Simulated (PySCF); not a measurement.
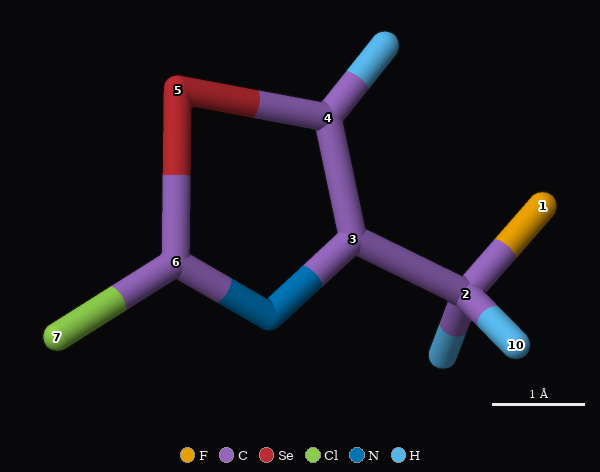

**Figure 1.** The input geometry (stick view, seen at a tilt; atoms are numbered from 1 in the order of the input).

## Excited-state calculation, with input and output: C4H3ClFNSe

- system: C4H3ClFNSe
- method: TDA WP04/def2-SVPD, vertical, gas phase, core orbitals frozen in the response (PySCF 2.14.0)

The geometry comes from this level: GFN2-xTB. It belongs to a series of runs on one base structure; here: WP04/def2-SVPD; 6 states, TDA.

## Log
```
coarse grid: 52208 points
cycle   1  E = -3192.6587887120  dE =  4.326e-01  |g| = 8.376e-01  |ddm| = 6.839e+00
cycle   2  E = -3192.2870256090  dE =  3.718e-01  |g| = 1.538e+00  |ddm| = 3.768e+00
cycle   3  E = -3192.7719970192  dE = -4.850e-01  |g| = 2.998e-01  |ddm| = 3.053e+00
cycle   4  E = -3192.7913899555  dE = -1.939e-02  |g| = 1.011e-01  |ddm| = 6.588e-01
cycle   5  E = -3192.7933913942  dE = -2.001e-03  |g| = 3.165e-02  |ddm| = 1.791e-01
cycle   6  E = -3192.7935559775  dE = -1.646e-04  |g| = 8.368e-03  |ddm| = 4.942e-02
cycle   7  E = -3192.7935693420  dE = -1.336e-05  |g| = 4.713e-03  |ddm| = 2.051e-02
cycle   8  E = -3192.7935750585  dE = -5.717e-06  |g| = 1.152e-03  |ddm| = 8.902e-03
final grid: 108368 points
cycle   9  E = -3192.7935922043  dE =  1.421e-06  |g| = 2.595e-03  |ddm| = 1.115e-02
cycle  10  E = -3192.7935832360  dE =  8.968e-06  |g| = 6.219e-03  |ddm| = 1.745e-02
cycle  11  E = -3192.7935939608  dE = -1.072e-05  |g| = 5.756e-04  |ddm| = 1.262e-02
cycle  12  E = -3192.7935940500  dE = -8.918e-08  |g| = 3.939e-05  |ddm| = 8.230e-04
cycle  13  E = -3192.7935940503  dE = -3.124e-10  |g| = 9.757e-06  |ddm| = 6.781e-05
```

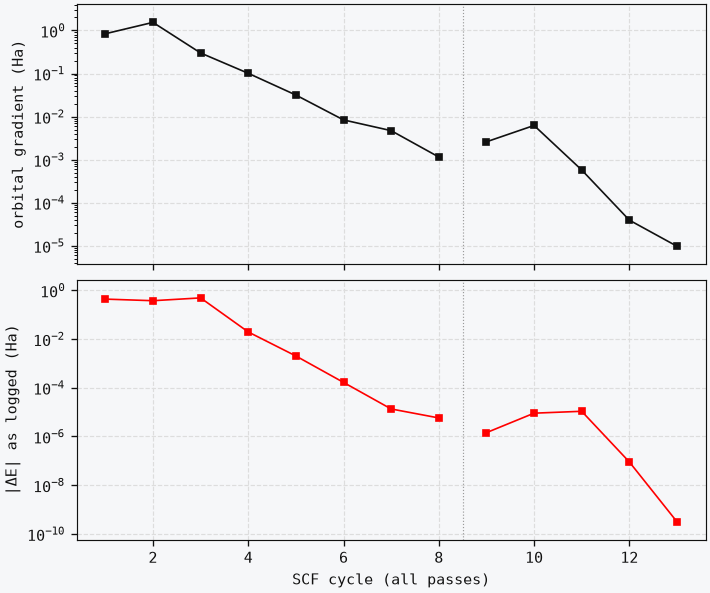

**Figure 2.** Convergence of the self-consistent field: orbital gradient and size of the energy change against the SCF cycle. The dotted line marks the change from a coarse to the final integration grid. The first 8 cycles use a coarse grid, the final grid takes over at cycle 9, and the field converges after 13 cycles in all.

```
converged SCF energy = -3192.7935940503

Static polarisability (au): isotropic 88.499, principal 56.414 97.289 111.794

Singlet excitations
state   eV       nm        f      main configurations
  1   4.6311    267.7   0.00007   H->L+1 0.99
  2   4.9509    250.4   0.09359   H->L 0.81, H-2->L+1 0.09
  3   5.3032    233.8   0.00003   H-2->L 0.99
  4   5.6729    218.6   0.00001   H-1->L+1 0.99
  5   5.8238    212.9   0.08462   H-1->L 0.71, H-2->L+1 0.12
  6   6.1497    201.6   0.00001   H->L+2 0.98

Triplet excitations (Tamm-Dancoff, eV): 3.2611 4.2712
```

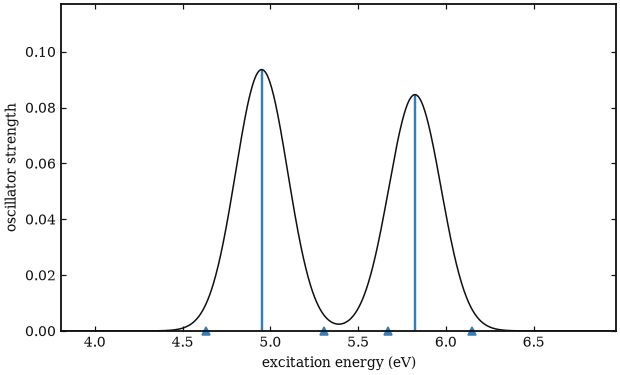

**Figure 3.** Computed excitations as sticks (degenerate states added up, dark ones marked on the axis), with a Gaussian envelope of 0.35 eV full width at half maximum, scaled to the tallest. Of the 6 states the lowest lies at 4.63 eV (f = 0.000); the strongest line is at 4.95 eV, or 250 nm (f = 0.094).

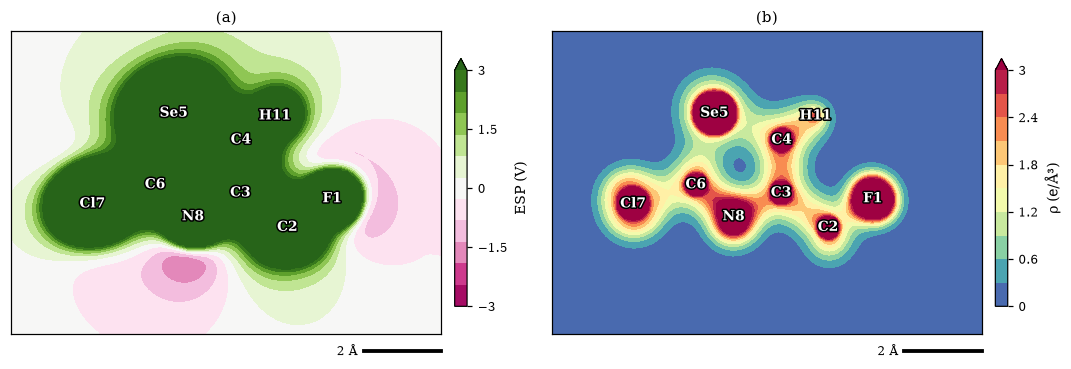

**Figure 4.** (a) molecular electrostatic potential; (b) total electron density on the plane of atoms C2, C3 and C4. Atoms in the plane: F, C, Se, Cl, N and H. C–C (1.36 Å): ρ at the midpoint is about 2.2 e/Å³. C–F (1.37 Å): ρ is about 2.1 e/Å³ halfway, with its minimum of 1.6 e/Å³ about 0.5 Å from C. C–Se (1.86 Å): ρ is about 1.2 e/Å³ halfway.

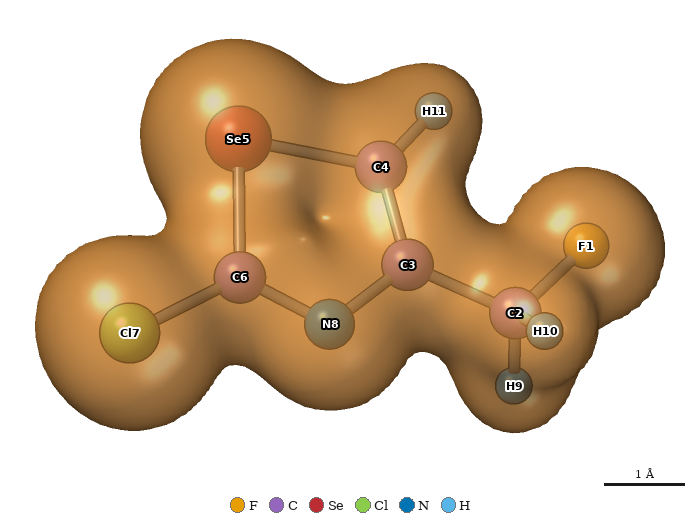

**Figure 5.** Isosurface of the electron density at 0.2 e/Å³ (orange), seen at an oblique angle. At this value the surface is in one piece. On the grid the lowest density along these lines, outside the cores, is 2.6 e/Å³ (C–N, 1.28 Å), 2.2 e/Å³ (C–C, 1.36 Å), 1.6 e/Å³ (C–F, 1.37 Å) and 1.5 e/Å³ (C–Cl, 1.69 Å).

The run was set up as follows.

## Input
```
{"job": {"kind": "uv", "xc": "WP04", "basis": "def2-SVPD", "nstates": 6, "ntriplets": 2, "tda": true}, "charge": 0, "multiplicity": 1}
F     -2.535863     0.105471     0.257420
C     -1.515987    -0.705364    -0.159220
C     -0.189059    -0.032212     0.000132
C      0.010521     1.221612     0.487081
Se     1.816538     1.656235     0.511320
C      2.003535    -0.094670    -0.208567
Cl     3.516266    -0.732624    -0.590556
N      0.911082    -0.738076    -0.375127
H     -1.556584    -1.622167     0.439944
H     -1.698468    -0.949178    -1.212081
H     -0.756558     1.893644     0.823690
```

The first line tells a small driver script what to run in PySCF; the rest is the geometry in Å.

Launched with:
```bash
OMP_NUM_THREADS=1 python <driver script> task.json out
```

## Summary

| quantity | value |
| --- | --- |
| outcome | converged |
| total energy | −3192.793594 hartree |
| HOMO | −8.24 eV |
| LUMO | −3.51 eV |
| dipole moment | 1.24 D |
| mean polarisability | 88.50 a.u. |
| lowest singlet excitation | 4.63 eV |
| hardware | 1 CPU thread, shared host |
| wall time | 36 s |
| peak memory | 0.84 GiB |

## Remarks

Settings chosen away from the usual ones: WP04/def2-SVPD; 6 states, TDA. Spin–orbit coupling is left out, which matters for the heavy atoms.

Hardware: one thread of Arm Neoverse V2. The machine was shared with other jobs.
